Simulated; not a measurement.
BAs: single-point calculation

The run: single-point calculation of BAs (F-43m, 2 atoms in the cell). Method and program: DFT, LDA, plane waves, PAW.

The structure was built on a prototype by a generator. The geometry comes from this level: r2SCAN.

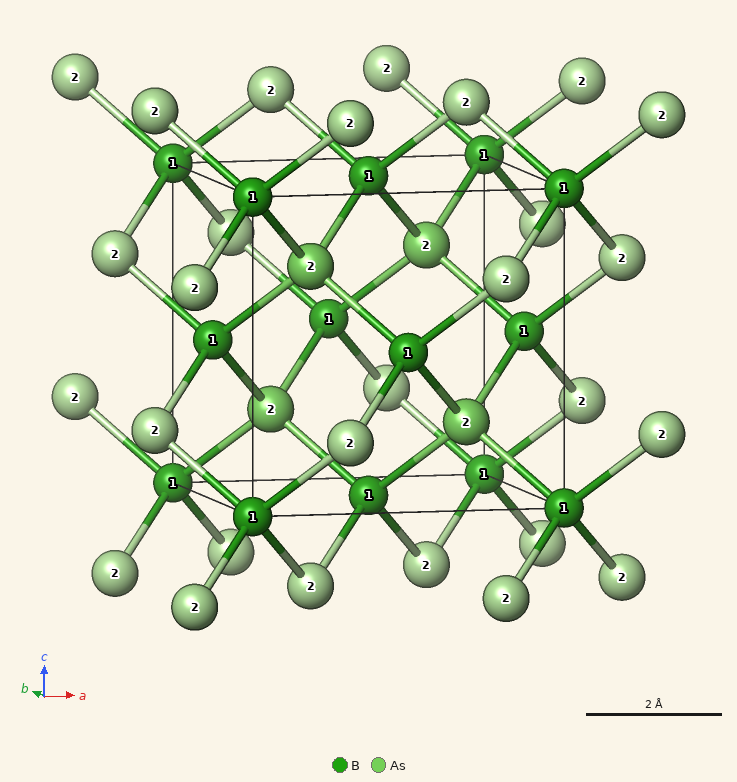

The structure (ball-and-stick view of the cell 4 times as large as that of the calculation, set on its symmetry axes, seen slightly off an axis; neighbours outside the cell are drawn fainter; atoms are numbered from 1 in the order of the input).

## Input
```yaml
crystal:
  lattice:
    - [0.0, 2.3918676038, 2.3918676038]
    - [2.3918676038, 0.0, 2.3918676038]
    - [2.3918676038, 2.3918676038, 0.0]
  atoms:
    - { symbol: B, position: [0.0, 0.0, 0.0] }
    - { symbol: As, position: [0.25, 0.25, 0.25] }
kpoints:
  mp_grid: { grid: [4, 4, 4] }
hamiltonian:
  xc: lda
scf:
  occupations: { method: fixed }
output:
  optics:
    e_range: [12, 0]
    de: 0.2
    sigma: 0.25
    scissors: 0.6
    scheme: fermi_dirac
    bands: auto
```

Machine: 4 threads of Arm Neoverse V1, 24 GiB of memory available, shared host.

Command:
```bash
dft run input.yaml --threads 4 --pin off --max-ram 3686MiB --backend cpu --events-out ev --progress --plain --runs-dir out
```

## Log
```
Error: invalid value for `output.optics.e_range`: [12, 0] eV must be finite with min < max
```

## Outcome

```csv
quantity,value
outcome,refused by the program
space group (tolerance 0.01 Å),F-43m (216)
```

## What went wrong

Some settings of this run were drawn to be unusual or wrong. The program refused the input: “invalid value for `output.optics.e_range`: [12, 0] eV must be finite with min < max”

The run behind this (2 atoms in its input) lasted 0.09 s of wall time on 4 threads of Arm Neoverse V1. The machine was shared, so the time is rough. The program was a development build.
